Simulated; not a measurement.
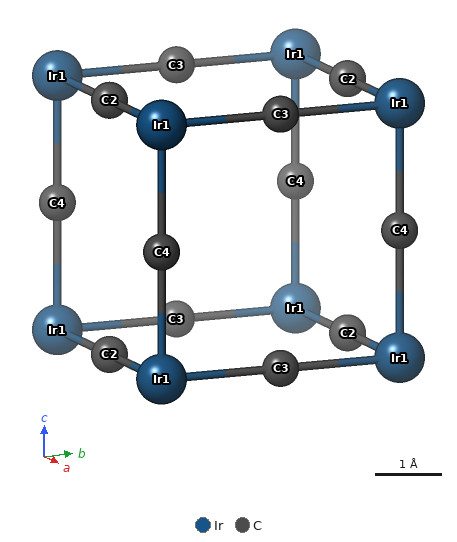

*The starting structure (ball-and-stick view of the cell of the calculation, seen slightly off an axis; atoms are numbered from 1 in the order of the input).*

## IrC$_{3}$: geometry relaxation (part 1 of 2)

IrC$_{3}$ (Pm-3m, 4 atoms in the cell), computed with DFT, PBE, dispersion d4, plane waves, PAW, no spin polarisation.

The structure was made by swapping elements on the sites of another compound; it need not be a known phase. Figures and captions count atoms from 1; the log counts them from 0 in places.

The input:
```yaml
crystal:
  lattice:
    - [3.9470961657, 0.0, 0.0]
    - [0.0, 3.9470961657, 0.0]
    - [0.0, 0.0, 3.9470961657]
  atoms:
    - { symbol: Ir, position: [0.0, 0.0, 0.0] }
    - { symbol: C, position: [0.5, 0.0, 0.0] }
    - { symbol: C, position: [0.0, 0.5, 0.0] }
    - { symbol: C, position: [0.0, 0.0, 0.5] }
basis:
  ecutwfc: 420
kpoints:
  mp_grid: { grid: [12, 12, 12] }
hamiltonian:
  xc: pbe
  dispersion: d4
scf:
  occupations: { method: gaussian, width: 0.1 }
output:
  forces: true
  eigenvalues: true
  stress: true
relax:
  adjacent_minimum: "off"
  f_tol: 0.01
  max_steps: 80
  cell: { stress_tol: 0.05 }
```

Hardware: 1 thread of Intel Xeon (Granite Rapids), 192 GiB of memory available, shared host.

Launch command:
```bash
dft run input.yaml --threads 1 --pin off --max-ram 2560MiB --backend cpu --events-out ev --progress --plain --runs-dir out
```

What the program printed:
```
Engine: dft, x86_64-unknown-linux-gnu
Pseudopotentials: kind: paw
Pseudopotential: Ir, paw, valence charge 17, recommended cutoff 420 eV (normal), Ir.paw
Pseudopotential: C, paw, valence charge 4, recommended cutoff 420 eV (normal), C.paw
Functional definition: PBE
  parameter kappa = 0.804
  parameter beta = 0.06672455060314922
  exchange = pbe_x(kappa = kappa, mu = beta*pi^2/3)
  correlation = pbe_c(beta = beta)
Crystal: 4 atoms, lattice volume = 61.494 Å³
Basis set: ecut = 420 eV, 1213 PW (Γ), exchange–correlation on 54×54×54 points (8 copies of the dense FFT grid, shifted against one another)
Bands: 19, of which v1, the nominal top of the filled ones, is band 15 counted from 1 (14 counted from 0)
Symmetry: 48 space group operations
Space group: Pm-3m (ITA 221), of the structure as read, at distance tolerance 3.9e-5 Å
k-points: 84 of 1728
Non-local potential: Ir, projectors of the file, l = 0: 3, l = 1: 2, l = 2: 2, l = 3: 1
Non-local potential: C, projectors of the file, l = 0: 2, l = 1: 2, l = 2: 1
PAW form: soft (Blöchl's): semilocal exchange-correlation on the pseudo side does not see the compensation charge
PAW one-centre angular grid: Ir, 590 points (default); XC on 64 Gauss nodes
PAW one-centre angular grid: C, 110 points (default); XC on 64 Gauss nodes
Initial density: superposition of atomic densities (neutral atoms: chi_scale 0, normalization atom), corrected by the library's trained network
Initial wavefunctions: pseudopotential atomic-orbital guess
Functional: x = pbe(κ = 0.804, μ = 0.2195149727645171), c = pbe(β = 0.06672455060314922)
SCF iter   1: F=—  HF=-12678.577974 eV  |F-HF|=—  |Δ(HF+E_count)|=         —  Δρ=1.19e-2  dr2=1.10e-1  ethr=1.77e-3  ⟨swp⟩=5.4  Hψ=7227  notcnv=0
preconditioner: auto → LDOS  [metal: Δε(μ)=0.007 eV  Ē_g=7.610 eV  σ=0.100 eV  W_gap=0.04  n_scr=18 (ndim 8)  ℏωp=21.7 eV  f_vac=0.115  D(μ)=3.06/eV (n_scr^D=26)  β→1.0]
SCF iter   2: F=—  HF=-12678.573504 eV  |F-HF|=—  |Δ(HF+E_count)|=   4.47e-3  Δρ=8.98e-3  dr2=6.61e-2  ethr=3.78e-4  ⟨swp⟩=2.3  Hψ=3392  notcnv=0  defer=10
SCF iter   3: F=—  HF=-12678.561481 eV  |F-HF|=—  |Δ(HF+E_count)|=   1.20e-2  Δρ=1.55e-3  dr2=1.62e-3  ethr=2.28e-4  ⟨swp⟩=2.0  Hψ=2647  notcnv=0  defer=10
SCF iter   4: F=—  HF=-12678.561316 eV  |F-HF|=—  |Δ(HF+E_count)|=   1.65e-4  Δρ=3.36e-4  dr2=6.96e-5  ethr=5.59e-6  ⟨swp⟩=2.1  Hψ=2259  notcnv=0  defer=10
SCF iter   5: F=—  HF=-12678.561344 eV  |F-HF|=—  |Δ(HF+E_count)|=   2.77e-5  Δρ=4.50e-5  dr2=1.21e-6  ethr=2.40e-7  ⟨swp⟩=2.0  Hψ=2465  notcnv=0  defer=4
SCF iter   6: F=-12678.561344 eV  HF=-12678.561344 eV  |F-HF|=2.12e-8  |Δ(HF+E_count)|=   2.85e-7  Δρ=5.63e-6  dr2=1.47e-8  ethr=3.45e-10  ⟨swp⟩=6.5  Hψ=7943  notcnv=0
SCF 1 converged in 6 iterations: F = -12678.561344 eV  dr2 = 1.47e-8
  greatest PAW one-centre occupation: 1.000 electrons in one spin orbital (limit 2), on the Ir atom at site 0 (counted from 0), in its partial waves of l = 0
relax step   1: F+E_penalty+E_count = -12678.56134401 eV  Δ(F+E_penalty+E_count) = +0.000e0 eV  max|allowed force component| = 2.340e-29 eV/Å  Δτ_max = 0.0000 Å  P = -2.874 GPa  Ω = 61.494 Å³  (6 SCF iters, dr2 threshold 1.00e-7 eV, accepted)
Crystal: 4 atoms, lattice volume = 60.469 Å³
Initial density: handed on by an earlier stage of this run
Initial wavefunctions: those handed on with the density
iter 1 solved again at ethr=2.38e-5 eV; its pass at ethr=3.10e-3 eV (dr2=6.90e-3 eV) is discarded
SCF iter   1: F=—  HF=-12678.574012 eV  |F-HF|=—  |Δ(HF+E_count)|=         —  Δρ=3.15e-3  dr2=6.46e-3  ethr=2.38e-5  ⟨swp⟩=1.7  Hψ=10028  notcnv=0
preconditioner: auto → LDOS  [metal: Δε(μ)=0.009 eV  Ē_g=7.737 eV  σ=0.100 eV  W_gap=0.05  n_scr=18 (ndim 8)  ℏωp=21.9 eV  f_vac=0.119  D(μ)=3.02/eV (n_scr^D=26)  β→1.0]
SCF iter   2: F=—  HF=-12678.572841 eV  |F-HF|=—  |Δ(HF+E_count)|=   1.17e-3  Δρ=1.84e-3  dr2=2.37e-3  ethr=2.23e-5  ⟨swp⟩=2.0  Hψ=2467  notcnv=0
SCF iter   3: F=—  HF=-12678.572505 eV  |F-HF|=—  |Δ(HF+E_count)|=   3.36e-4  Δρ=5.82e-4  dr2=2.49e-4  ethr=8.17e-6  ⟨swp⟩=2.1  Hψ=2429  notcnv=0
SCF iter   4: F=—  HF=-12678.572477 eV  |F-HF|=—  |Δ(HF+E_count)|=   2.85e-5  Δρ=1.47e-4  dr2=1.64e-5  ethr=8.57e-7  ⟨swp⟩=2.3  Hψ=2164  notcnv=0
SCF iter   5: F=-12678.572476 eV  HF=-12678.572476 eV  |F-HF|=1.98e-8  |Δ(HF+E_count)|=   9.24e-7  Δρ=1.72e-5  dr2=1.76e-7  ethr=1.38e-9  ⟨swp⟩=4.0  Hψ=7376  notcnv=0
SCF 2 converged in 5 iterations: F = -12678.572476 eV  dr2 = 1.76e-7
relax step   2: F+E_penalty+E_count = -12678.57247579 eV  Δ(F+E_penalty+E_count) = -1.113e-2 eV  max|allowed force component| = 9.006e-30 eV/Å  Δτ_max = 0.0000 Å  P = -0.035 GPa  Ω = 60.469 Å³  energy of the carried Pulay correction = +1.689e-3 eV  (5 SCF iters, dr2 threshold 4.00e-7 eV, accepted)
Initial wavefunctions: pseudopotential atomic-orbital guess (no wavefunctions were taken with the density)
iter 1 solved again at ethr=1.83e-7 eV; its pass at ethr=3.10e-3 eV (dr2=5.31e-5 eV) is discarded
SCF iter   1: F=—  HF=-12678.570910 eV  |F-HF|=—  |Δ(HF+E_count)|=         —  Δρ=6.67e-5  dr2=5.02e-7  ethr=1.83e-7  ⟨swp⟩=3.1  Hψ=11806  notcnv=0
preconditioner: auto → LDOS  [metal: Δε(μ)=0.011 eV  Ē_g=7.743 eV  σ=0.100 eV  W_gap=0.06  n_scr=18 (ndim 8)  ℏωp=21.9 eV  f_vac=0.119  D(μ)=3.03/eV (n_scr^D=26)  β→1.0]
SCF iter   2: F=—  HF=-12678.570909 eV  |F-HF|=—  |Δ(HF+E_count)|=   8.34e-7  Δρ=1.75e-5  dr2=2.00e-7  ethr=1.73e-9  ⟨swp⟩=2.0  Hψ=2815  notcnv=0
SCF iter   3: F=—  HF=-12678.570909 eV  |F-HF|=—  |Δ(HF+E_count)|=   2.93e-8  Δρ=7.47e-6  dr2=4.27e-8  ethr=6.88e-10  ⟨swp⟩=2.1  Hψ=2700  notcnv=0
SCF iter   4: F=—  HF=-12678.570909 eV  |F-HF|=—  |Δ(HF+E_count)|=   4.82e-9  Δρ=2.12e-6  dr2=2.43e-9  ethr=1.47e-10  ⟨swp⟩=2.5  Hψ=2373  notcnv=0
SCF iter   5: F=—  HF=-12678.570909 eV  |F-HF|=—  |Δ(HF+E_count)|=  5.77e-10  Δρ=5.54e-7  dr2=2.05e-10  ethr=8.36e-12  ⟨swp⟩=2.6  Hψ=2574  notcnv=0
SCF iter   6: F=-12678.570909 eV  HF=-12678.570909 eV  |F-HF|=0.00e0  |Δ(HF+E_count)|=  9.09e-11  Δρ=7.97e-8  dr2=3.87e-12  ethr=1.00e-12  ⟨swp⟩=4.5  Hψ=5406  notcnv=0
SCF 3 converged in 6 iterations: F = -12678.570909 eV  dr2 = 3.87e-12
relax step   3: F+E_penalty+E_count = -12678.57090867 eV  Δ(F+E_penalty+E_count) = +1.567e-3 eV  max|allowed force component| = 1.956e-30 eV/Å  Δτ_max = 0.0000 Å  P = -0.069 GPa  Ω = 60.469 Å³  stress off target by 6.92e-2 GPa  SCF on the basis re-selected at this cell (its energy is not comparable with the rows above)  (6 SCF iters)
basis re-selected at this cell: Δ(F+E_penalty+E_count) = +1.567e-3 eV, ΔP = -0.034 GPa vs the last step (what re-selecting the basis moved, of the pressure what is left beyond the Pulay correction that the steps carried, after the strain that the cell walked since its last selection, with what the two solves' SCF thresholds leave and, on support functions, any second-order correction that the steps lacked; it is no measure of the basis error at this ecutwfc). This SCF's stress stands 6.92e-2 GPa from its target on what of the cell is left free (relax.cell.stress_tol is 5.00e-2 GPa) and its largest allowed force component is 1.96e-30 eV/Å (relax.f_tol is 1.00e-2 eV/Å): not within both, so this SCF does not close the relaxation
Crystal: 4 atoms, lattice volume = 60.444 Å³
iter 1 solved again at ethr=1.35e-8 eV; its pass at ethr=3.10e-3 eV (dr2=3.93e-6 eV) is discarded
SCF iter   1: F=—  HF=-12678.570960 eV  |F-HF|=—  |Δ(HF+E_count)|=         —  Δρ=7.68e-5  dr2=3.83e-6  ethr=1.35e-8  ⟨swp⟩=2.4  Hψ=10109  notcnv=0
preconditioner: auto → LDOS  [metal: Δε(μ)=0.011 eV  Ē_g=7.745 eV  σ=0.100 eV  W_gap=0.06  n_scr=18 (ndim 8)  ℏωp=21.9 eV  f_vac=0.119  D(μ)=3.03/eV (n_scr^D=26)  β→1.0]
SCF iter   2: F=—  HF=-12678.570954 eV  |F-HF|=—  |Δ(HF+E_count)|=   5.77e-6  Δρ=4.32e-5  dr2=1.30e-6  ethr=1.32e-8  ⟨swp⟩=2.0  Hψ=2494  notcnv=0
SCF iter   3: F=—  HF=-12678.570954 eV  |F-HF|=—  |Δ(HF+E_count)|=   1.74e-7  Δρ=1.45e-5  dr2=1.52e-7  ethr=4.48e-9  ⟨swp⟩=2.2  Hψ=2447  notcnv=0
SCF iter   4: F=-12678.570954 eV  HF=-12678.570954 eV  |F-HF|=3.73e-9  |Δ(HF+E_count)|=   1.69e-8  Δρ=3.61e-6  dr2=9.98e-9  ethr=4.13e-11  ⟨swp⟩=3.1  Hψ=6322  notcnv=0
SCF 4 converged in 4 iterations: F = -12678.570954 eV  dr2 = 9.98e-9
relax step   4: F+E_penalty+E_count = -12678.57095427 eV  Δ(F+E_penalty+E_count) = -4.561e-5 eV  max|allowed force component| = 5.621e-30 eV/Å  Δτ_max = 0.0000 Å  P = +0.001 GPa  Ω = 60.444 Å³  energy of the carried Pulay correction = +4.044e-5 eV  (4 SCF iters, dr2 threshold 1.20e-8 eV, accepted)
iter 1 solved again at ethr=1.84e-7 eV; its pass at ethr=3.10e-3 eV (dr2=5.32e-5 eV) is discarded
SCF iter   1: F=—  HF=-12678.570897 eV  |F-HF|=—  |Δ(HF+E_count)|=         —  Δρ=5.19e-6  dr2=9.42e-9  ethr=1.84e-7  ⟨swp⟩=3.2  Hψ=11805  notcnv=0
eigensolver tolerance schedule: the retry pair's looser diagonalisation over-reported the residual by 5649.92 of it (diagonalisation noise at 0.50 of the residual, at the tolerance the schedule requests for it); recorded, not acted on — ethr = c·dr2/N_el stays at c = 1.0e-1
SCF iter   2: F=—  HF=-12678.570890 eV  |F-HF|=—  |Δ(HF+E_count)|=   7.09e-6  Δρ=3.54e-6  dr2=3.07e-9  ethr=3.25e-11  ⟨swp⟩=3.1  Hψ=3643  notcnv=0
SCF iter   3: F=—  HF=-12678.570890 eV  |F-HF|=—  |Δ(HF+E_count)|=   1.08e-9  Δρ=1.12e-6  dr2=6.53e-10  ethr=1.06e-11  ⟨swp⟩=2.6  Hψ=2399  notcnv=0
SCF iter   4: F=—  HF=-12678.570890 eV  |F-HF|=—  |Δ(HF+E_count)|=  1.64e-11  Δρ=1.01e-6  dr2=4.58e-10  ethr=2.25e-12  ⟨swp⟩=2.0  Hψ=2668  notcnv=0
SCF iter   5: F=-12678.570890 eV  HF=-12678.570890 eV  |F-HF|=2.91e-11  |Δ(HF+E_count)|=  3.27e-11  Δρ=5.18e-7  dr2=3.52e-11  ethr=1.00e-12  ⟨swp⟩=3.0  Hψ=6472  notcnv=0
SCF 5 converged in 5 iterations: F = -12678.570890 eV  dr2 = 3.52e-11
relax step   5: F+E_penalty+E_count = -12678.57088965 eV  Δ(F+E_penalty+E_count) = +6.462e-5 eV  max|allowed force component| = 6.048e-30 eV/Å  Δτ_max = 0.0000 Å  P = +0.001 GPa  Ω = 60.444 Å³  stress off target by 1.37e-3 GPa  SCF on the basis re-selected at this cell (its energy is not comparable with the rows above)  (5 SCF iters)
```

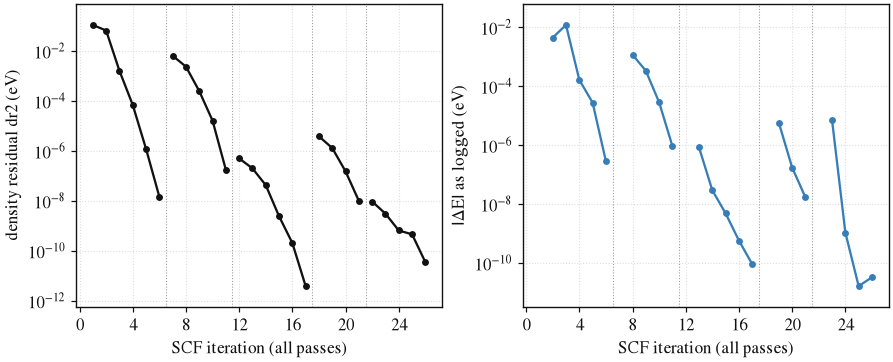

*Convergence of the self-consistent field: density residual dr2 and size of the energy change against the SCF iteration. The dotted lines part the SCF passes of the relaxation: geometry steps, rejected trials and re-solves on a re-selected basis.*

The 5 passes take 4 to 6 iterations each, 26 in all.

The run behind this (4 atoms in its input) took 15 s (wall time) on one thread of Intel Xeon 6975P-C (Granite Rapids). The machine was shared with other jobs. The program was a development build.
